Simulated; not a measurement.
# C2HCl3Ti: comparison of dispersion corrections from a Python script

Wanted for C2HCl3Ti: a comparison of dispersion corrections. SMILES: C#[C][Ti]([Cl])([Cl])[Cl].

Program: the Python package of the program. The levels of theory stand in the script. These are calculated values, not measurements.

**1. The system**

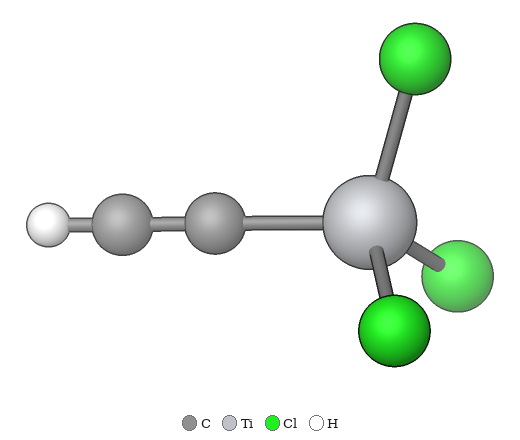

The structure that the script starts from, seen from a chosen angle (carbon grey, titanium light grey, chlorine green, hydrogen white).

No structure file is read: the coordinates are typed or built in the script.

**2. The script**

File c2hcl3ti.py:

```python
import warnings

import dft as az
from ase import Atoms

warnings.simplefilter("ignore", az.DeckWarning)

atoms = Atoms(["C", "C", "Ti", "Cl", "Cl", "Cl", "H"], positions=[
    (1.7248, -1.4082, 0.5878),
    (0.7662, -0.6357, 0.2632),
    (-0.8378, 0.638, -0.2917),
    (-2.528, -0.6304, -1.0511),
    (-0.0901, 2.0724, -1.9874),
    (-1.4729, 1.8984, 1.5796),
    (2.4991, -2.0026, 0.8539),
])
mol = az.Crystal.molecule_from_ase(atoms)

setup = mol.calculation().basis(gaussian="def2-SVP")
for name in ["pbe0", "revpbe"]:
    for correction in ("d3bj", "d4"):
        rep = setup.functional(name, dispersion=correction).run(threads=1).report
        print(f"{name:8s} {correction:5s} total {rep['free_energy_ev']:.5f} eV, of which dispersion {1000 * rep['dispersion']['energy']['ev']:.2f} meV")
```

**3. Launch**

The run is started by

```console
python c2hcl3ti.py
```

Log:

```text
pbe0     d3bj  total -62739.53325 eV, of which dispersion -234.70 meV
pbe0     d4    total -62739.51700 eV, of which dispersion -218.45 meV
revpbe   d3bj  total -62751.01614 eV, of which dispersion -529.85 meV
revpbe   d4    total -62751.03906 eV, of which dispersion -552.77 meV
```

It took 27 s on 1 thread of Arm Neoverse V2, shared host; peak memory 0.37 GiB.

**4. The runs side by side**

From the records of these 4 runs:

| run | functional | dispersion | energy (eV) | SCF cycles | CPU time (s) |
| --- | --- | --- | --- | --- | --- |
| 1 | pbe0 | d3bj | -62739.5332 | 14 | 9.1 |
| 2 | pbe0 | d4 | -62739.5170 | 14 | 9 |
| 3 | revpbe | d3bj | -62751.0161 | 20 | 4.2 |
| 4 | revpbe | d4 | -62751.0391 | 20 | 4.3 |

Totals hang on method, basis and potentials, so only like runs compare.

**5. Summary of results**

```
         quantity                   value
dispersion energy  -552.77 to -218.45 meV
    runs compared                       4
```

The dispersion term depends on the functional it is damped for, so it isn't a property of the molecule alone. All 4 runs converged (14 to 20 cycles). The geometry is a force-field or estimated start, not a minimum of this method, and the basis set is short of its limit. D4 holds the three-body term, and d3bj doesn't.
